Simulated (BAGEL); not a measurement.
**UHF/3-21G (density fitting with qzvpp-jkfit) run of CH3OSi (SMILES O=C[SiH2])**

Aim: the vertical ionisation energy of CH3OSi at UHF/3-21G (density fitting with qzvpp-jkfit), from 2 runs. 

The results are computed with BAGEL 1.2.2.

3 further runs of the same task are left out: 1 that didn't finish, 2 set aside as unsound or not needed.

## Step 1: Starting point

CH3OSi: 6 atoms, total charge 0, spin state doublet. SMILES: `O=C[SiH2]`. Geometry: relaxed at GFN2-xTB.

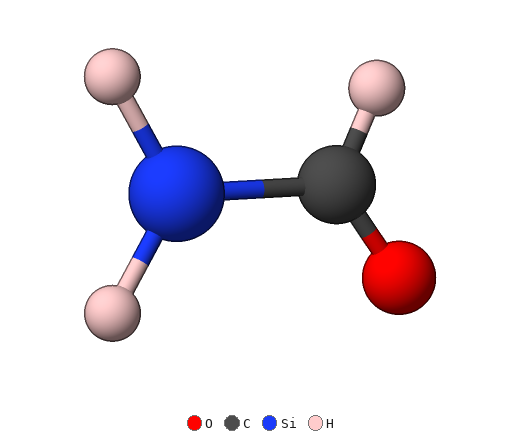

Viewed from a chosen angle; oxygen red, carbon dark grey, silicon blue, hydrogen pink.

## Step 2: A single-point energy at UHF/3-21G (density fitting with qzvpp-jkfit)

File hf.json:

```json
{ "bagel" : [

{
  "title" : "molecule",
  "basis" : "3-21g",
  "df_basis" : "qzvpp-jkfit",
  "angstrom" : true,
  "geometry" : [
    { "atom" : "O", "xyz" : [   -0.405500,   -1.673820,    0.915670 ] },
    { "atom" : "C", "xyz" : [   -0.242670,   -0.939410,   -0.057320 ] },
    { "atom" : "Si", "xyz" : [    0.219510,    0.844060,    0.059210 ] },
    { "atom" : "H", "xyz" : [   -0.377500,   -1.353030,   -1.078150 ] },
    { "atom" : "H", "xyz" : [    0.382310,    1.607150,   -1.165410 ] },
    { "atom" : "H", "xyz" : [    0.423850,    1.515060,    1.325990 ] }
  ]
},
{ "title" : "uhf", "nopen" : 1 },
{ "title" : "print", "file" : "orbitals.molden", "orbitals" : true }

]}
```

Command:

```bash
BAGEL_NUM_THREADS=1 BAGEL hf.json > hf.out
```

The program printed:

```text
* using 1 threads per process

  ===============================================================
  ===============================================================

  *** Geometry ***

  { "atom" : "O", "xyz" : [     -0.766284,     -3.163061,      1.730366 ] },
  { "atom" : "C", "xyz" : [     -0.458580,     -1.775228,     -0.108319 ] },
  { "atom" : "Si", "xyz" : [      0.414814,      1.595042,      0.111891 ] },
  { "atom" : "H", "xyz" : [     -0.713372,     -2.556856,     -2.037408 ] },
  { "atom" : "H", "xyz" : [      0.722461,      3.037073,     -2.202306 ] },
  { "atom" : "H", "xyz" : [      0.800960,      2.863048,      2.505758 ] },

  Number of auxiliary basis functions:      334

  Since a DF basis is specified, we compute 2- and 3-index integrals:
    o Being stored without compression. Storage requirement is 0.004 GB

  Number of basis functions:       37
  Number of electrons      :       31

    * METHOD: MOLECULE                             0.14

  *** Open-shell HF ***

  === Nuclear Repulsion ===
    89.5907003125

      * DIIS with orbital gradients will be used.

  === UHF iteration (3-21g) ===
      0       -400.96447579          0.06495707           0.03
      1       -401.02827669          0.06364963           0.03
      2       -401.07450062          0.05414696           0.03
      3       -401.14884465          0.00322295           0.03
      4       -401.15308260          0.00204003           0.03
      5       -401.15527131          0.00127445           0.03
      6       -401.15711227          0.00078582           0.03
      7       -401.15828250          0.00069558           0.03
      8       -401.16004195          0.00051978           0.03
      9       -401.16127648          0.00022611           0.03
     10       -401.16129209          0.00007452           0.03
     11       -401.16129527          0.00002839           0.03
     12       -401.16129594          0.00001621           0.03
     13       -401.16129689          0.00000502           0.03
     14       -401.16129699          0.00000199           0.03
     15       -401.16129702          0.00000077           0.03
     16       -401.16129703          0.00000028           0.03
     17       -401.16129704          0.00000012           0.03
     18       -401.16129704          0.00000005           0.03
     19       -401.16129704          0.00000004           0.03
     20       -401.16129704          0.00000003           0.03
     21       -401.16129704          0.00000002           0.03
     22       -401.16129704          0.00000002           0.03
     23       -401.16129704          0.00000001           0.03
     24       -401.16129704          0.00000001           0.03
    * SCF iteration converged.

    * S^2 (UHF) is 0.9697

    * Permanent dipole moment:
           (   -0.153182,    -0.666102,     0.657503) a.u.

    * METHOD: UHF                                  0.83

    * METHOD: PRINT                                0.01

  ===============================================================
```

Wall time 1.1 s (1 thread of Arm Neoverse N1, shared host); peak memory 0.083 GiB.

## Step 3: The singlet cation, same level

File hf.json:

```json
{ "bagel" : [

{
  "title" : "molecule",
  "basis" : "3-21g",
  "df_basis" : "qzvpp-jkfit",
  "angstrom" : true,
  "geometry" : [
    { "atom" : "O", "xyz" : [      -0.405500,      -1.673820,       0.915670 ] },
    { "atom" : "C", "xyz" : [      -0.242670,      -0.939410,      -0.057320 ] },
    { "atom" : "Si", "xyz" : [       0.219510,       0.844060,       0.059210 ] },
    { "atom" : "H", "xyz" : [      -0.377500,      -1.353030,      -1.078150 ] },
    { "atom" : "H", "xyz" : [       0.382310,       1.607150,      -1.165410 ] },
    { "atom" : "H", "xyz" : [       0.423850,       1.515060,       1.325990 ] }
  ]
},

{ "title" : "hf", "charge" : 1 },

{ "title" : "print", "file" : "orbitals.molden", "orbitals" : true }

]}
```

Command:

```bash
BAGEL_NUM_THREADS=1 BAGEL hf.json > hf.out
```

The program printed:

```text
* using 1 threads per process

  ===============================================================
  ===============================================================

  *** Geometry ***

  { "atom" : "O", "xyz" : [     -0.766284,     -3.163061,      1.730366 ] },
  { "atom" : "C", "xyz" : [     -0.458580,     -1.775228,     -0.108319 ] },
  { "atom" : "Si", "xyz" : [      0.414814,      1.595042,      0.111891 ] },
  { "atom" : "H", "xyz" : [     -0.713372,     -2.556856,     -2.037408 ] },
  { "atom" : "H", "xyz" : [      0.722461,      3.037073,     -2.202306 ] },
  { "atom" : "H", "xyz" : [      0.800960,      2.863048,      2.505758 ] },

  Number of auxiliary basis functions:      334

  Since a DF basis is specified, we compute 2- and 3-index integrals:
    o Being stored without compression. Storage requirement is 0.004 GB

  Number of basis functions:       37
  Number of electrons      :       31

    * METHOD: MOLECULE                             0.11

  *** RHF ***

  === Nuclear Repulsion ===
    89.5907003125

      * DIIS with orbital gradients will be used.

  === RHF iteration (3-21g) ===
      0       -400.68447129          0.03664412           0.01
      1       -400.74661024          0.03596934           0.01
      2       -400.86422118          0.00305673           0.01
      3       -400.86719031          0.00119688           0.01
      4       -400.86779567          0.00046291           0.01
      5       -400.86788529          0.00010808           0.01
      6       -400.86788792          0.00002805           0.01
      7       -400.86788808          0.00000871           0.01
      8       -400.86788810          0.00000185           0.01
      9       -400.86788810          0.00000103           0.01
     10       -400.86788810          0.00000018           0.01
     11       -400.86788810          0.00000009           0.01
     12       -400.86788810          0.00000005           0.01
     13       -400.86788810          0.00000002           0.01
     14       -400.86788810          0.00000002           0.01
     15       -400.86788810          0.00000000           0.01
    * SCF iteration converged.

    * Permanent dipole moment:
           (   -0.493098,    -2.011945,     0.953804) a.u.

    * METHOD: HF                                   0.32

    * METHOD: PRINT                                0.01

  ===============================================================
```

Run time: 0.6 s. Hardware: 1 thread of Arm Neoverse N1, shared host; peak memory 0.083 GiB.

## Step 4: Results

At UHF/3-21G (density fitting with qzvpp-jkfit):

```
                                          quantity          value
                      doublet CH3OSi: total energy  -401.16130 Eh
                     doublet CH3OSi: dipole moment         2.41 D
                              doublet CH3OSi: ⟨S²⟩          0.970
                      singlet cation: total energy  -400.86789 Eh
                       singlet cation: HOMO energy      -17.46 eV
                       singlet cation: LUMO energy       -7.16 eV
                     singlet cation: HOMO–LUMO gap       10.31 eV
vertical ionisation energy (to the singlet cation)       7.984 eV
```

The vertical ionisation energy comes to 7.98 eV (770 kJ/mol). Only the singlet of the ionised species was computed; a triplet could lie lower. ⟨S²⟩ (doublet CH3OSi) is 0.97 where a pure doublet has 0.75: the reference is spin-contaminated.
